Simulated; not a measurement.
**Geometry relaxation, with input and output: CF3O**

System: CF3O, multiplicity 2.
Method: wB97X-V/def2-SVP, UKS.

Figures and captions count atoms from 1; the log counts them from 0 in places.

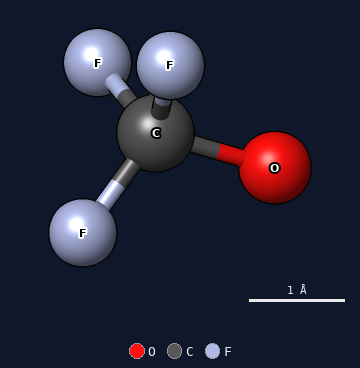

Figure 1. The structure as given in the input (ball-and-stick view, seen at a tilt). Bond lengths as drawn: C–F 1.32 to 1.33 Å and C–O 1.37 Å.

## Input file
```yaml
crystal:
  periodic: [false, false, false]
  atoms:
    - {symbol: O, position_ang: [0.570650, 0.041580, 0.479900]}
    - {symbol: C, position_ang: [-0.682950, 0.436400, 0.870810]}
    - {symbol: F, position_ang: [-0.666110, 0.487120, 2.186080]}
    - {symbol: F, position_ang: [-0.980110, 1.637760, 0.399820]}
    - {symbol: F, position_ang: [-1.623170, -0.409820, 0.475530]}
basis:
  gaussian:
    orbitals: def2-SVP
magnetization:
  spin_polarized: true
  initial_magnetization: 1
hamiltonian:
  xc: {name: wB97X-V}
relax: {}
```

Run as:
```bash
dft run molecule.yaml --threads 8 --pin off --max-ram 17400MiB --events-out events.jsonl --progress --plain --runs-dir runs
```

## Log
```
The last accepted step is kept in runs//last_step.txt (removed where the run ends without a failure and the disk answers)
Functional definition: wB97X-V
  name "wB97X-V"
  parameter omega = 0.3/bohr
  parameter cx = 0.167
  parameter cx1 = 0.603
  parameter cx2 = 1.194
  parameter css0 = 0.556
  parameter css1 = -0.257
  parameter cos0 = 1.219
  parameter cos1 = -1.850
  parameter b = 6.0
  parameter c = 0.01
  exchange = spin_sum(e_x_unif_sr(omega)*poly(b97_u_x, 1 - cx, cx1, cx2)) + cx*exact_x_sr(omega) + exact_x_lr(omega)
  correlation = spin_sum(e_c_pw_same_spin*poly(b97_u_same, css0, css1))
      + integral(e_c_pw_opposite_spin*poly(b97_u_opposite, cos0, cos1)) + vv10(b, c)
729 factors; integrals over basis functions are off by at most 2.9e-4 eV
166 factors; integrals over basis functions are off by at most 5.4e-7 eV
mean field evaluation 1: about -11216.4887 eV, gradient 3.2e1 eV
mean field evaluation 2: about -11217.1897 eV, gradient 3.2e1 eV
mean field evaluation 4: about -11220.1796 eV, gradient 1.0e0 eV
mean field evaluation 8: about -11220.2151 eV, gradient 5.9e-2 eV
mean field evaluation 16: about -11220.2152 eV, gradient 4.2e-4 eV
mean field evaluation 32: about -11220.1758 eV, gradient 1.3e-1 eV
mean field -11220.21521248 eV, -412.3353037236 hartree, gradient 3.5e-7 eV, S^2 0.752229; 2 other end points of the search recorded, 0 dependent functions left out
the calculation of the forces begins
reference -11220.21521193 eV, -412.3353037033 hartree; 21, 20 occupied and 49, 50 virtual orbitals, 729 factors
relax step   1: F+E_penalty+E_count = -11220.21521248 eV  Δ(F+E_penalty+E_count) = +0.000e0 eV  max|allowed force component| = 5.791e-1 eV/Å  Δτ_max = 0.0000 Å  (130 SCF iters, accepted)
these checks for a lower state are left out or cut short: starts, cluster_reference, orbital_swaps, neighbouring_geometries, increment
729 factors; integrals over basis functions are off by at most 2.8e-4 eV
166 factors; integrals over basis functions are off by at most 5.4e-7 eV
mean field -11220.22429784 eV, -412.3356376044 hartree, gradient 2.8e-7 eV, S^2 0.752238; 0 other end points of the search recorded, 0 dependent functions left out
the calculation of the forces begins
reference -11220.22429729 eV, -412.3356375841 hartree; 21, 20 occupied and 49, 50 virtual orbitals, 729 factors
relax step   2: F+E_penalty+E_count = -11220.22429784 eV  Δ(F+E_penalty+E_count) = -9.085e-3 eV  max|allowed force component| = 3.008e-1 eV/Å  Δτ_max = 0.0106 Å  (103 SCF iters, accepted)
these checks for a lower state are left out or cut short: starts, cluster_reference, orbital_swaps, neighbouring_geometries, increment
729 factors; integrals over basis functions are off by at most 2.7e-4 eV
166 factors; integrals over basis functions are off by at most 5.3e-7 eV
mean field -11220.22709695 eV, -412.3357404699 hartree, gradient 3.9e-6 eV, S^2 0.752263; 0 other end points of the search recorded, 0 dependent functions left out
the calculation of the forces begins
reference -11220.22709640 eV, -412.3357404496 hartree; 21, 20 occupied and 49, 50 virtual orbitals, 729 factors
relax step   3: F+E_penalty+E_count = -11220.22709695 eV  Δ(F+E_penalty+E_count) = -2.799e-3 eV  max|allowed force component| = 7.443e-2 eV/Å  Δτ_max = 0.0074 Å  (64 SCF iters, accepted)
these checks for a lower state are left out or cut short: starts, cluster_reference, orbital_swaps, neighbouring_geometries, increment
729 factors; integrals over basis functions are off by at most 2.7e-4 eV
166 factors; integrals over basis functions are off by at most 5.3e-7 eV
mean field evaluation 64: about -11220.2271 eV, gradient 1.5e-1 eV
mean field -11220.22723212 eV, -412.3357454373 hartree, gradient 5.3e-6 eV, S^2 0.752272; 0 other end points of the search recorded, 0 dependent functions left out
the calculation of the forces begins
reference -11220.22723157 eV, -412.3357454170 hartree; 21, 20 occupied and 49, 50 virtual orbitals, 729 factors
relax step   4: F+E_penalty+E_count = -11220.22723212 eV  Δ(F+E_penalty+E_count) = -1.352e-4 eV  max|allowed force component| = 2.006e-2 eV/Å  Δτ_max = 0.0016 Å  (57 SCF iters, accepted)
these checks for a lower state are left out or cut short: starts, cluster_reference, orbital_swaps, neighbouring_geometries, increment
729 factors; integrals over basis functions are off by at most 2.7e-4 eV
166 factors; integrals over basis functions are off by at most 5.3e-7 eV
mean field -11220.22725883 eV, -412.3357464188 hartree, gradient 9.1e-6 eV, S^2 0.752276; 0 other end points of the search recorded, 0 dependent functions left out
the calculation of the forces begins
reference -11220.22725828 eV, -412.3357463985 hartree; 21, 20 occupied and 49, 50 virtual orbitals, 729 factors
relax step   5: F+E_penalty+E_count = -11220.22725883 eV  Δ(F+E_penalty+E_count) = -2.671e-5 eV  max|allowed force component| = 6.368e-3 eV/Å  Δτ_max = 0.0011 Å  (57 SCF iters, accepted)
729 factors; integrals over basis functions are off by at most 2.7e-4 eV
166 factors; integrals over basis functions are off by at most 5.3e-7 eV
mean field evaluation 96: about -11220.2273 eV, gradient 2.3e-3 eV
```

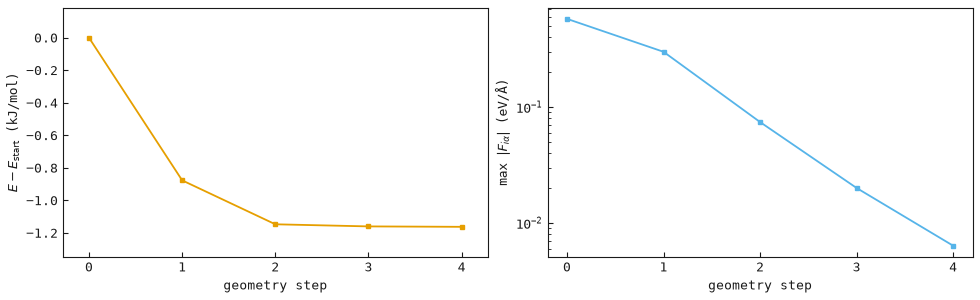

Figure 2. Progress of the relaxation, step by step (the first geometry is step 0 here and step 1 in the log).

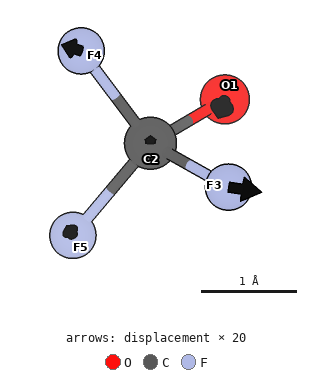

Figure 3. The starting structure with the displacements as black arrows, magnified 20 times (ball-and-stick view, seen at a tilt). The two geometries are laid on each other by the best rigid fit. F3 moves most after the best rigid fit: 0.018 Å. Largest moves by element: F 0.018 Å, O 0.017 Å, C 0.005 Å. Distances before and after: O1–C2 1.371 → 1.354 Å, C2–F3 1.316 → 1.330 Å. The energy falls by 1.16 kJ/mol in 4 geometry steps. The largest force component goes from 0.58 to 0.0064 eV/Å. (Atoms are counted from 1 in the order of the input.)

```
mean field -11220.22725883 eV, -412.3357464188 hartree, gradient 9.1e-6 eV, S^2 0.752276; 3 other end points of the search recorded, 0 dependent functions left out
the calculation of the forces begins
reference -11220.22725828 eV, -412.3357463985 hartree; 21, 20 occupied and 49, 50 virtual orbitals, 729 factors
Total energy: -11220.22725828 eV, -412.3357463985 hartree
Atom 0 at     0.557545     0.041647     0.490112 Å, force     0.006059    -0.004729    -0.001785 eV/Å
Atom 1 at    -0.680379     0.439253     0.868424 Å, force    -0.006368     0.002737     0.002969 eV/Å
Atom 2 at    -0.653063     0.480846     2.197359 Å, force     0.001269     0.002281     0.000039 eV/Å
Atom 3 at    -0.984920     1.639707     0.388841 Å, force    -0.001536     0.001306     0.001507 eV/Å
Atom 4 at    -1.620873    -0.408413     0.467405 Å, force     0.000576    -0.001596    -0.002729 eV/Å
Dipole moment:    -0.005020     0.001726     0.000207 e Å
```

## Trajectory as extended XYZ (Å, eV, eV/Å), 5 frames, from step=1 to step=5
```
5
Properties=species:S:1:pos:R:3:forces:R:3 step=1 energy=-11220.21521
O     0.5706    0.0416    0.4799   -0.5208   0.0977   0.1756
C    -0.6829    0.4364    0.8708    0.4411  -0.0373  -0.3530
F    -0.6661    0.4871    2.1861    0.1549  -0.1193   0.5791
F    -0.9801    1.6378    0.3998   -0.0602   0.1378  -0.2583
F    -1.6232   -0.4098    0.4755   -0.0149  -0.0789  -0.1435
5
Properties=species:S:1:pos:R:3:forces:R:3 step=2 energy=-11220.22430
O     0.5626    0.0420    0.4828   -0.2630   0.0606   0.1264
C    -0.6829    0.4388    0.8720    0.3008  -0.0586  -0.2578
F    -0.6602    0.4830    2.1938    0.0626  -0.0327   0.2508
F    -0.9808    1.6391    0.3923   -0.0557   0.0503  -0.0709
F    -1.6203   -0.4099    0.4712   -0.0447  -0.0197  -0.0485
5
Properties=species:S:1:pos:R:3:forces:R:3 step=3 energy=-11220.22710
O     0.5569    0.0425    0.4876    0.0069  -0.0049   0.0319
C    -0.6807    0.4394    0.8703    0.0239  -0.0156  -0.0744
F    -0.6549    0.4807    2.1980    0.0121   0.0053   0.0249
F    -0.9830    1.6395    0.3883   -0.0239   0.0082   0.0140
F    -1.6200   -0.4091    0.4680   -0.0189   0.0069   0.0035
5
Properties=species:S:1:pos:R:3:forces:R:3 step=4 energy=-11220.22723
O     0.5574    0.0421    0.4891    0.0051  -0.0046   0.0129
C    -0.6803    0.4393    0.8691   -0.0099  -0.0008  -0.0201
F    -0.6539    0.4807    2.1979    0.0074   0.0035  -0.0076
F    -0.9842    1.6397    0.3884   -0.0058  -0.0064   0.0117
F    -1.6207   -0.4087    0.4676    0.0033   0.0084   0.0030
5
Properties=species:S:1:pos:R:3:forces:R:3 step=5 energy=-11220.22726
O     0.5575    0.0416    0.4901    0.0061  -0.0047  -0.0018
C    -0.6804    0.4393    0.8684   -0.0064   0.0027   0.0030
F    -0.6531    0.4808    2.1974    0.0013   0.0023   0.0000
F    -0.9849    1.6397    0.3888   -0.0015   0.0013   0.0015
F    -1.6209   -0.4084    0.4674    0.0006  -0.0016  -0.0027
```

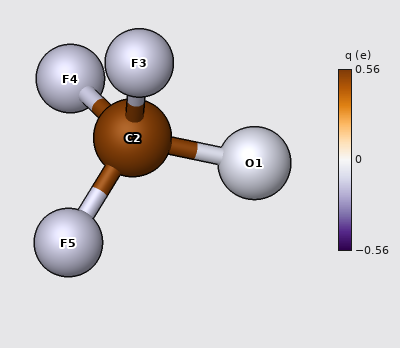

Figure 4. Mulliken charges, as the colour of each atom (ball-and-stick view, seen at a tilt; atoms are numbered from 1 in the order of the input; Mulliken charges depend strongly on the basis). By element: O −0.10, C +0.53 and F −0.15 to −0.14 e.

## Key numbers

```csv
quantity,value
outcome,converged
total energy,−412.335746 hartree
basis functions,70
largest force,0.008 eV/Å
⟨S²⟩,0.752
SCF solution under orbital rotations,stable
dipole moment,0.03 D
hardware,"8 threads of Arm Neoverse V2, 24 GiB of memory available, shared host"
wall time,17 s (CPU time 2 min)
peak memory,0.28 GiB
```
